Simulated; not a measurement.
# SiH3OF: a reaction over two bond lengths

How does the energy of FH3OSi change over two coordinates at once? A grid of runs gives the map.

Method: RKS PBE0-D4/def2-SVP; program: unnamed code.

**1. Reference: SiH3OF by itself**

input.yaml reads:

```yaml
crystal:
  periodic: [false, false, false]
  atoms:
    - { symbol: Si, position_ang: [-0.20819, 0.158919, 0.470676] }
    - { symbol: F, position_ang: [0.367869, 0.306516, -1.439411] }
    - { symbol: O, position_ang: [0.381822, -1.322517, 0.203455] }
    - { symbol: H, position_ang: [0.565416, -0.7686, -0.93053] }
    - { symbol: H, position_ang: [-1.680885, 0.43035, 0.479039] }
    - { symbol: H, position_ang: [0.573969, 1.195332, 1.216771] }
basis:
  gaussian: { orbitals: def2-SVP }
hamiltonian:
  xc: pbe0
  dispersion: d4
output:
  forces: true
relax:
  f_tol: 0.02
  max_steps: 120
  constraints: [{ distance: [1, 3] }, { distance: [0, 1] }, { distance: [2, 3] }]
  escape_saddle: false
```

Launch:

```sh
$ dft run input.yaml --threads 1 --pin off --max-ram 2560MiB --backend cpu --events-out ev --progress --plain --runs-dir out
```

Output (excerpt; [...] marks lines left out):

```text
Warning: RAYON_NUM_THREADS=1 ignored (pool sized by the plan → 1); use --threads N
[...]
Functional definition: PBE0
[...]
619 factors; integrals over basis functions are off by at most 3.9e-4 eV
[...]
mean field -12675.97038546 eV, -465.8333195844 hartree, gradient 2.1e-5 eV, S^2 0.000000; 0 other end points of the search recorded, 0 dependent functions left out
[...]
reference -12675.97040538 eV, -465.8333203165 hartree; 17, 17 occupied and 44, 44 virtual orbitals, 619 factors
relax step   1: F+E_penalty+E_count = -12676.03006381 eV  Δ(F+E_penalty+E_count) = +0.000e0 eV  max|allowed force component| = 6.836e-1 eV/Å  Δτ_max = 0.0000 Å  (23 SCF iters, accepted)
[...]
relax step   2: F+E_penalty+E_count = -12676.03951721 eV  Δ(F+E_penalty+E_count) = -9.453e-3 eV  max|allowed force component| = 3.631e-1 eV/Å  Δτ_max = 0.0113 Å  (28 SCF iters, accepted)
[...]
relax step   3: F+E_penalty+E_count = -12676.04179978 eV  Δ(F+E_penalty+E_count) = -2.283e-3 eV  max|allowed force component| = 1.442e-2 eV/Å  Δτ_max = 0.0099 Å  (28 SCF iters, accepted)
  distance F 1 - H 3 held at 1.205761 Å   reaction = -6.3433e-1 eV/Å
  distance Si 0 - F 1 held at 2.000515 Å   reaction = +1.7169e0 eV/Å
  distance O 2 - H 3 held at 1.275325 Å   reaction = +1.1446e0 eV/Å
619 factors; integrals over basis functions are off by at most 3.6e-4 eV
[...]
mean field -12675.98200680 eV, -465.8337466606 hartree, gradient 6.2e-6 eV, S^2 0.000000; 1 other end points of the search recorded, 0 dependent functions left out
[...]
reference -12675.98202674 eV, -465.8337473934 hartree; 17, 17 occupied and 44, 44 virtual orbitals, 619 factors
Total energy: -12676.04181972 eV, -465.8359447448 hartree
Atom 0 at    -0.208702     0.158110     0.473444 Å, force     0.492981     0.119891    -1.626780 eV/Å
Atom 1 at     0.366258     0.307867    -1.436806 Å, force    -0.603578     0.439164     1.385677 eV/Å
Atom 2 at     0.374388    -1.305618     0.209138 Å, force     0.177131     0.472632    -1.032801 eV/Å
Atom 3 at     0.565749    -0.768672    -0.931705 Å, force    -0.061567    -1.054017     1.282349 eV/Å
Atom 4 at    -1.666798     0.424913     0.476931 Å, force    -0.012115     0.007907    -0.007538 eV/Å
Atom 5 at     0.569105     1.183401     1.208998 Å, force     0.007148     0.014423    -0.000908 eV/Å
Dipole moment:    -0.231386     0.393049     0.299089 e Å
```

Run time: 5.4 s. Hardware: 1 thread of Arm Neoverse V2, shared host; peak memory 0.13 GiB.

Relaxation path:

```csv
step,energy from step 1 (eV),largest force component (eV/Å)
1,0.0000,0.6836
2,-0.0095,0.3631
3,-0.0117,0.0144
```

Bond lengths before and after, largest changes first:

```
  bond  before (Å)  after (Å)  change (Å)
Si1–O3       1.617      1.598      -0.019
Si1–H6       1.498      1.482      -0.015
Si1–H5       1.498      1.482      -0.015
```

**2. The grid**

- distance F2–H4 (bond that forms): 13 values from 0.819 to 2.619 Å
- distance Si1–F2 (bond that breaks): 13 values from 1.539 to 3.339 Å

Relaxed at each point: all other coordinates. Energies count from a guessed transition structure relaxed with its forming and breaking bonds held. Points are written as (first, second).

Below, 3 of the grid's runs; all are launched alike.

**3. The run at (2.619 Å, 1.620 Å)**

input.yaml reads:

```yaml
crystal:
  periodic: [false, false, false]
  atoms:
    - { symbol: Si, position_ang: [-0.16816, 0.319382, 0.182684] }
    - { symbol: F, position_ang: [0.104899, 0.936315, -1.290148] }
    - { symbol: O, position_ang: [0.365403, -1.24387, 0.172589] }
    - { symbol: H, position_ang: [0.742383, -1.530073, -0.682115] }
    - { symbol: H, position_ang: [-1.628213, 0.383984, 0.446318] }
    - { symbol: H, position_ang: [0.583686, 1.134264, 1.170672] }
basis:
  gaussian: { orbitals: def2-SVP }
hamiltonian:
  xc: pbe0
  dispersion: d4
output:
  forces: true
relax:
  f_tol: 0.02
  max_steps: 50
  escape_saddle: false
  constraints: [{ distance: [1, 3] }, { distance: [0, 1] }]
scf:
  lower_state_search: "off"
```

Launch:

```sh
$ dft run input.yaml --threads 1 --pin off --max-ram 2560MiB --backend cpu --events-out ev --progress --plain --runs-dir out
```

Output (excerpt; [...] marks lines left out):

```text
Warning: RAYON_NUM_THREADS=1 ignored (pool sized by the plan → 1); use --threads N
[...]
Functional definition: PBE0
[...]
612 factors; integrals over basis functions are off by at most 3.8e-4 eV
[...]
mean field -12678.43159459 eV, -465.9237673517 hartree, gradient 3.1e-6 eV, S^2 0.000000; 0 other end points of the search recorded, 0 dependent functions left out
[...]
reference -12678.43161444 eV, -465.9237680812 hartree; 17, 17 occupied and 44, 44 virtual orbitals, 612 factors
relax step   1: F+E_penalty+E_count = -12678.49308057 eV  Δ(F+E_penalty+E_count) = +0.000e0 eV  max|allowed force component| = 6.968e-1 eV/Å  Δτ_max = 0.0000 Å  (14 SCF iters, accepted)
[...]
relax step   5: F+E_penalty+E_count = -12678.49965296 eV  Δ(F+E_penalty+E_count) = -1.208e-5 eV  max|allowed force component| = 4.699e-2 eV/Å  Δτ_max = 0.0021 Å  (15 SCF iters, accepted)
[...]
relax step   6: F+E_penalty+E_count = -12678.49968688 eV  Δ(F+E_penalty+E_count) = -3.392e-5 eV  max|allowed force component| = 2.277e-3 eV/Å  Δτ_max = 0.0009 Å  (14 SCF iters, accepted)
  distance F 1 - H 3 held at 2.619000 Å   reaction = -8.4519e-2 eV/Å
  distance Si 0 - F 1 held at 1.620001 Å   reaction = -1.3009e-1 eV/Å
Total energy: -12678.49970670 eV, -465.9262704254 hartree
Atom 0 at    -0.169834     0.323043     0.184004 Å, force    -0.020853    -0.051472     0.116990 eV/Å
Atom 1 at     0.105158     0.935666    -1.290267 Å, force     0.001348     0.129835    -0.138598 eV/Å
Atom 2 at     0.365793    -1.237319     0.164614 Å, force    -0.000915     0.001601     0.001136 eV/Å
Atom 3 at     0.738990    -1.529266    -0.672589 Å, force     0.019724    -0.078271     0.020844 eV/Å
Atom 4 at    -1.631390     0.376972     0.443178 Å, force     0.000615    -0.000756    -0.000099 eV/Å
Atom 5 at     0.591282     1.130906     1.171060 Å, force     0.000081    -0.000937    -0.000273 eV/Å
Dipole moment:     0.037895    -0.082164    -0.030612 e Å
Checks for a lower state left out: stability, starts, cluster_reference, orbital_swaps, neighbouring_geometries, increment
```

Run time: 6.6 s. Hardware: 1 thread of Arm Neoverse V2, shared host; peak memory 0.12 GiB.

On the map this point reads −237 kJ/mol.

**4. Grid point (1.137 Å, 1.995 Å)**

input.yaml reads:

```yaml
crystal:
  periodic: [false, false, false]
  atoms:
    - { symbol: Si, position_ang: [-0.209689, 0.157023, 0.477586] }
    - { symbol: F, position_ang: [0.373478, 0.276634, -1.426524] }
    - { symbol: O, position_ang: [0.374367, -1.305567, 0.209147] }
    - { symbol: H, position_ang: [0.559895, -0.737082, -0.946527] }
    - { symbol: H, position_ang: [-1.667564, 0.425053, 0.476933] }
    - { symbol: H, position_ang: [0.569514, 1.183939, 1.209385] }
basis:
  gaussian: { orbitals: def2-SVP }
hamiltonian:
  xc: pbe0
  dispersion: d4
output:
  forces: true
relax:
  f_tol: 0.02
  max_steps: 50
  escape_saddle: false
  constraints: [{ distance: [1, 3] }, { distance: [0, 1] }]
scf:
  lower_state_search: "off"
```

Launch:

```sh
$ dft run input.yaml --threads 1 --pin off --max-ram 2560MiB --backend cpu --events-out ev --progress --plain --runs-dir out
```

Output (excerpt; [...] marks lines left out):

```text
Warning: RAYON_NUM_THREADS=1 ignored (pool sized by the plan → 1); use --threads N
[...]
Functional definition: PBE0
[...]
618 factors; integrals over basis functions are off by at most 3.6e-4 eV
[...]
mean field -12675.91057002 eV, -465.8311214076 hartree, gradient 2.5e-6 eV, S^2 0.000000; 0 other end points of the search recorded, 0 dependent functions left out
[...]
reference -12675.91059017 eV, -465.8311221481 hartree; 17, 17 occupied and 44, 44 virtual orbitals, 618 factors
relax step   1: F+E_penalty+E_count = -12675.97045677 eV  Δ(F+E_penalty+E_count) = +0.000e0 eV  max|allowed force component| = 5.073e-1 eV/Å  Δτ_max = 0.0000 Å  (13 SCF iters, accepted)
[...]
relax step   4: F+E_penalty+E_count = -12675.99256010 eV  Δ(F+E_penalty+E_count) = -8.971e-4 eV  max|allowed force component| = 6.518e-2 eV/Å  Δτ_max = 0.0071 Å  (20 SCF iters, accepted)
[...]
relax step   5: F+E_penalty+E_count = -12675.99260991 eV  Δ(F+E_penalty+E_count) = -4.981e-5 eV  max|allowed force component| = 1.853e-2 eV/Å  Δτ_max = 0.0013 Å  (13 SCF iters, accepted)
  distance F 1 - H 3 held at 1.137000 Å   reaction = -1.8265e0 eV/Å
  distance Si 0 - F 1 held at 1.995000 Å   reaction = +1.4424e0 eV/Å
Total energy: -12675.99262997 eV, -465.8341370550 hartree
Atom 0 at    -0.209436     0.154360     0.479631 Å, force     0.417592     0.097812    -1.374334 eV/Å
Atom 1 at     0.376906     0.264023    -1.424103 Å, force    -0.704302     1.531572     0.562649 eV/Å
Atom 2 at     0.381849    -1.293950     0.174385 Å, force     0.006482    -0.018138    -0.003345 eV/Å
Atom 3 at     0.550291    -0.738263    -0.916038 Å, force     0.279051    -1.609563     0.817271 eV/Å
Atom 4 at    -1.667254     0.427851     0.477142 Å, force     0.000160    -0.000992    -0.001350 eV/Å
Atom 5 at     0.567644     1.185979     1.208982 Å, force     0.001017    -0.000691    -0.000891 eV/Å
Dipole moment:    -0.246586     0.423936     0.313570 e Å
Checks for a lower state left out: stability, starts, cluster_reference, orbital_swaps, neighbouring_geometries, increment
```

Wall time 5.5 s (1 thread of Arm Neoverse V2, shared host); peak memory 0.12 GiB.

Energy and force along the way:

| step | energy from step 1 (eV) | largest force component (eV/Å) |
| --- | --- | --- |
| 1 | 0.0000 | 0.5073 |
| 2 | -0.0123 | 0.3096 |
| 3 | -0.0212 | 0.1179 |
| 4 | -0.0221 | 0.0652 |
| 5 | -0.0222 | 0.0185 |

Bonds that changed most:

```csv
bond,before (Å),after (Å),change (Å)
O3–H4,1.301,1.235,-0.066
Si1–O3,1.598,1.594,-0.004
Si1–H6,1.482,1.483,+0.001
Si1–H5,1.482,1.483,+0.001
F2–H4,1.137,1.137,+0.000
```

On the map this point reads 4.7 kJ/mol.

**5. Point (1.275 Å, 1.620 Å)**

input.yaml reads:

```yaml
crystal:
  periodic: [false, false, false]
  atoms:
    - { symbol: Si, position_ang: [-0.17551, 0.214524, 0.313739] }
    - { symbol: F, position_ang: [0.287557, 0.34298, -1.233345] }
    - { symbol: O, position_ang: [0.399812, -1.299672, 0.125314] }
    - { symbol: H, position_ang: [0.555231, -0.836287, -0.829238] }
    - { symbol: H, position_ang: [-1.637752, 0.414679, 0.450158] }
    - { symbol: H, position_ang: [0.570662, 1.163777, 1.173373] }
basis:
  gaussian: { orbitals: def2-SVP }
hamiltonian:
  xc: pbe0
  dispersion: d4
output:
  forces: true
relax:
  f_tol: 0.02
  max_steps: 50
  escape_saddle: false
  constraints: [{ distance: [1, 3] }, { distance: [0, 1] }]
scf:
  lower_state_search: "off"
```

Launch:

```sh
$ dft run input.yaml --threads 1 --pin off --max-ram 2560MiB --backend cpu --events-out ev --progress --plain --runs-dir out
```

Output (excerpt; [...] marks lines left out):

```text
Warning: RAYON_NUM_THREADS=1 ignored (pool sized by the plan → 1); use --threads N
[...]
Functional definition: PBE0
[...]
613 factors; integrals over basis functions are off by at most 4.3e-4 eV
[...]
mean field -12676.53893878 eV, -465.8542135336 hartree, gradient 1.0e-6 eV, S^2 0.000000; 0 other end points of the search recorded, 0 dependent functions left out
[...]
reference -12676.53895839 eV, -465.8542142542 hartree; 17, 17 occupied and 44, 44 virtual orbitals, 613 factors
relax step   1: F+E_penalty+E_count = -12676.59837649 eV  Δ(F+E_penalty+E_count) = +0.000e0 eV  max|allowed force component| = 1.946e-1 eV/Å  Δτ_max = 0.0000 Å  (14 SCF iters, accepted)
[...]
relax step   3: F+E_penalty+E_count = -12676.60337511 eV  Δ(F+E_penalty+E_count) = -4.408e-4 eV  max|allowed force component| = 3.741e-2 eV/Å  Δτ_max = 0.0033 Å  (14 SCF iters, accepted)
[...]
relax step   4: F+E_penalty+E_count = -12676.60340776 eV  Δ(F+E_penalty+E_count) = -3.265e-5 eV  max|allowed force component| = 1.749e-3 eV/Å  Δτ_max = 0.0008 Å  (13 SCF iters, accepted)
  distance F 1 - H 3 held at 1.274999 Å   reaction = -4.3464e0 eV/Å
  distance Si 0 - F 1 held at 1.620000 Å   reaction = -2.5381e0 eV/Å
Total energy: -12676.60342737 eV, -465.8565834455 hartree
Atom 0 at    -0.177398     0.207848     0.326420 Å, force    -0.719522    -0.220026     2.425038 eV/Å
Atom 1 at     0.281451     0.348897    -1.220824 Å, force    -0.203538     4.245906    -3.776336 eV/Å
Atom 2 at     0.405014    -1.309224     0.119324 Å, force    -0.000031     0.001749    -0.001719 eV/Å
Atom 3 at     0.552063    -0.832129    -0.823876 Å, force     0.922989    -4.027387     1.353076 eV/Å
Atom 4 at    -1.641881     0.415344     0.435543 Å, force    -0.000344    -0.000255    -0.000159 eV/Å
Atom 5 at     0.580751     1.169265     1.163414 Å, force     0.000445     0.000013     0.000100 eV/Å
Dipole moment:    -0.162864     0.401425     0.081531 e Å
Checks for a lower state left out: stability, starts, cluster_reference, orbital_swaps, neighbouring_geometries, increment
```

Run time: 4.5 s. Hardware: 1 thread of Arm Neoverse V2, shared host; peak memory 0.12 GiB.

The steps of the relaxation:

| step | energy from step 1 (eV) | largest force component (eV/Å) |
| --- | --- | --- |
| 1 | 0.0000 | 0.1946 |
| 2 | -0.0046 | 0.1227 |
| 3 | -0.0050 | 0.0374 |
| 4 | -0.0050 | 0.0017 |

Bond lengths before and after, largest changes first:

```
  bond  before (Å)  after (Å)  change (Å)
Si1–O3       1.631      1.638      +0.007
 O3–H4       1.072      1.067      -0.005
Si1–H4       1.716      1.714      -0.002
Si1–H6       1.482      1.483      +0.001
Si1–H5       1.482      1.483      +0.001
Si1–F2       1.620      1.620      +0.000
```

That is −54 kJ/mol from the zero.

**6. Energy over the grid**

169 points were computed. Energies in kJ/mol, from a guessed transition structure relaxed with its forming and breaking bonds held:

```csv
"distance Si1–F2 (bond that breaks) (Å) ↓, distance F2–H4 (bond that forms) (Å) →",0.819,0.900,1.011,1.137,1.275,1.422,1.576,1.737,1.903,2.075,2.252,2.433,2.619
3.339,110,65,70,111,163,210,248,277,297,311,321,328,333
3.153,109,64,68,108,156,198,230,252,268,279,287,293,297
2.972,108,62,65,102,145,180,205,222,233,241,247,252,255
2.795,106,59,60,93,130,156,173,184,192,197,201,205,207
2.623,103,56,54,82,109,125,134,140,144,147,149,151,152
2.457,100,52,47,66,82,88,90,90,90,90,91,91,91
2.296,98,48,39,48,50,46,39,34,31,28,26,25,25
2.142,98,47,31,26,15,0,−14,−25,−32,−38,−42,−44,−46
1.995,104,50,25,5,−21,−47,−68,−84,−96,−104,−110,−114,−116
1.857,121,63,25,−11,−51,−87,−115,−136,−152,−163,−170,−175,−178
1.731,155,91,40,−12,−65,−110,−145,−171,−190,−204,−213,−219,−222
1.620,212,142,78,10,−54,−108,−149,−179,−201,−217,−227,−234,−237
1.539,280,205,130,51,−22,−82,−128,−161,−185,−202,−213,−220,−224
```

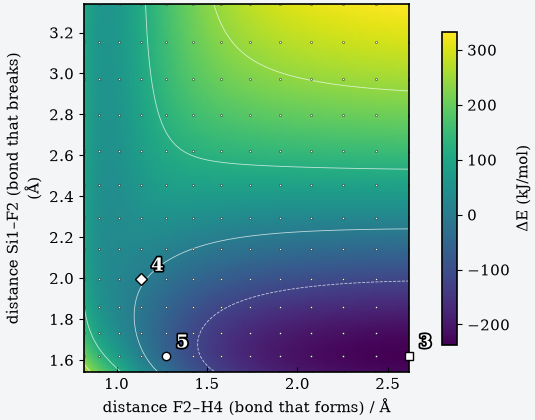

The map; numbers mark the steps of this session that print a point's run. In the figure: a smooth colour map, dots at the grid points. Between grid points the surface is interpolated.

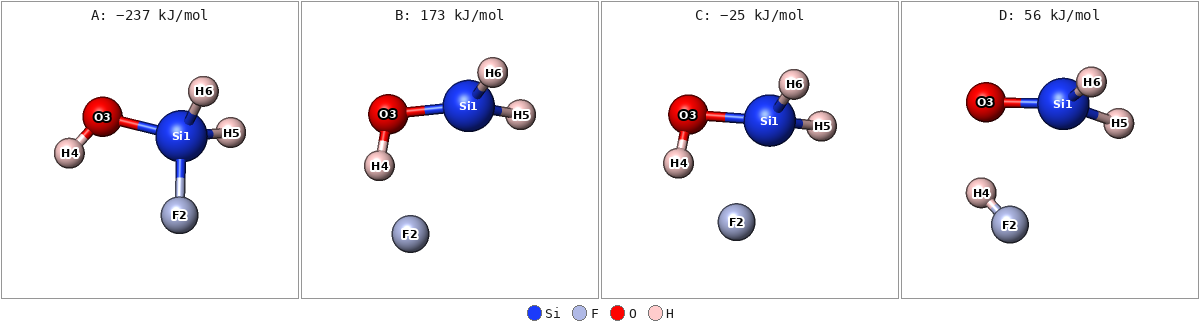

Structures on the grid, at one scale: A at (2.619 Å, 1.620 Å); B at (1.576 Å, 2.795 Å); C at (1.737 Å, 2.142 Å); D at (0.900 Å, 2.623 Å).

The dipole moment (D) at each point:

```
distance Si1–F2 (bond that breaks) (Å) ↓, distance F2–H4 (bond that forms) (Å) →  0.819  0.900  1.011  1.137  1.275  1.422  1.576  1.737  1.903  2.075  2.252  2.433  2.619
                                                                           3.339    4.5    4.8    5.5    6.5    7.5    8.1    8.3    8.3    8.1    7.9    7.6    7.4    7.2
                                                                           3.153    4.0    4.3    5.0    6.0    6.9    7.5    7.7    7.7    7.5    7.2    7.0    6.8    6.6
                                                                           2.972    3.5    3.8    4.5    5.4    6.4    6.9    7.0    7.0    6.8    6.6    6.4    6.2    6.0
                                                                           2.795    3.0    3.3    4.0    4.9    5.8    6.2    6.3    6.2    6.1    5.9    5.7    5.5    5.4
                                                                           2.623    2.6    2.9    3.5    4.5    5.2    5.5    5.6    5.5    5.3    5.2    5.0    4.8    4.7
                                                                           2.457    2.3    2.5    3.1    4.0    4.6    4.9    4.9    4.8    4.6    4.4    4.3    4.1    4.0
                                                                           2.296    2.4    2.4    2.8    3.5    4.0    4.2    4.2    4.0    3.9    3.7    3.5    3.4    3.3
                                                                           2.142    2.6    2.4    2.6    3.1    3.5    3.5    3.5    3.3    3.1    2.9    2.8    2.7    2.6
                                                                           1.995    3.0    2.6    2.5    2.8    3.0    2.9    2.8    2.6    2.4    2.2    2.0    1.9    1.9
                                                                           1.857    3.4    2.8    2.5    2.6    2.6    2.4    2.2    2.0    1.8    1.5    1.3    1.2    1.2
                                                                           1.731    3.7    3.1    2.6    2.4    2.3    2.1    1.8    1.5    1.2    0.9    0.7    0.6    0.7
                                                                           1.620    4.0    3.3    2.7    2.4    2.1    1.8    1.5    1.2    0.9    0.6    0.2    0.1    0.5
                                                                           1.539    4.2    3.4    2.8    2.4    2.1    1.8    1.5    1.2    0.9    0.6    0.5    0.5    0.7
```

**7. What came out**

| quantity | value |
| --- | --- |
| lowest point | (2.619 Å, 1.620 Å), −237 kJ/mol |
| highest computed point | (2.619 Å, 3.339 Å), 570 kJ/mol above the lowest |
| dipole moment (D) | 0.1 at (2.433 Å, 1.620 Å) to 8.3 at (1.576 Å, 3.339 Å); 0.5 at the lowest point |
| time for the whole task | 16 min on 1 thread, shared host |

The lowest computed point is at (2.619 Å, 1.620 Å), −237 kJ/mol from a guessed transition structure relaxed with its forming and breaking bonds held. It lies at the edge of the scanned range, so the true minimum may lie outside. The highest computed point, (2.619 Å, 3.339 Å), lies 570 kJ/mol above the lowest. The reference is spin-restricted, so regions with a bond pulled apart lie too high.
